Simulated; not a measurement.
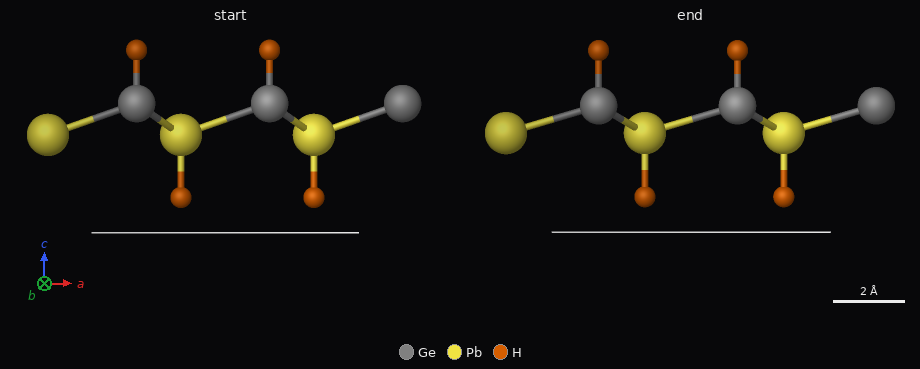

The structure of a slab of composition GeH2Pb (coarse preliminary run) before (left) and after (right) a relaxation, at one scale.

Style: ball-and-stick. Shown: the 2 × 1 repeat of the cell, outlined in the plane, without the vacuum, along the b axis.

Method: DFT PBE+D3(BJ), scalar-relativistic, plane waves, PAW. Set-up: plane-wave cutoff 420 eV; k-point mesh 6 × 6 × 1; occupations gaussian; smearing width 0.1 eV; no spin polarisation; cell and atoms relaxed; force threshold 0.05 eV/Å; at most 80 steps.

### Describe what moved and what it gained.

The energy falls by 0.101 eV per cell of the calculation in 5 accepted moves (8 points after the start). Largest force component: 0.75 eV/Å at the start, 0.00041 eV/Å at the end. The line search rejected the trial step at point 2 of the run. The SCF was repeated twice at an unchanged geometry on a basis and grid sized afresh for the cell, which shifted the energy by 3.5 meV per cell of the calculation at most. The atom that moves furthest relative to the cell and the layer's centre is the Ge atom (0.061 Å along the normal (−c)). Largest moves by element: Ge 0.061 Å, Pb 0.050 Å, H 0.020 Å. In the plane the drawn cell goes a 8.688 → 9.074 Å (+4.5 %), b 4.344 → 4.537 Å (+4.5 %). Among the contacts that change: Ge–Pb 2.660 → 2.732 Å, Ge–H 1.510 → 1.561 Å, H–Pb 1.770 → 1.801 Å. Among the angles between lasting bonds that change: Ge–Pb–H 109.5° → 106.5°, Pb–Ge–H 109.5° → 106.5°, Ge–Pb–Ge 109.5° → 112.3°. The run took roughly 60 core-seconds on a shared host.
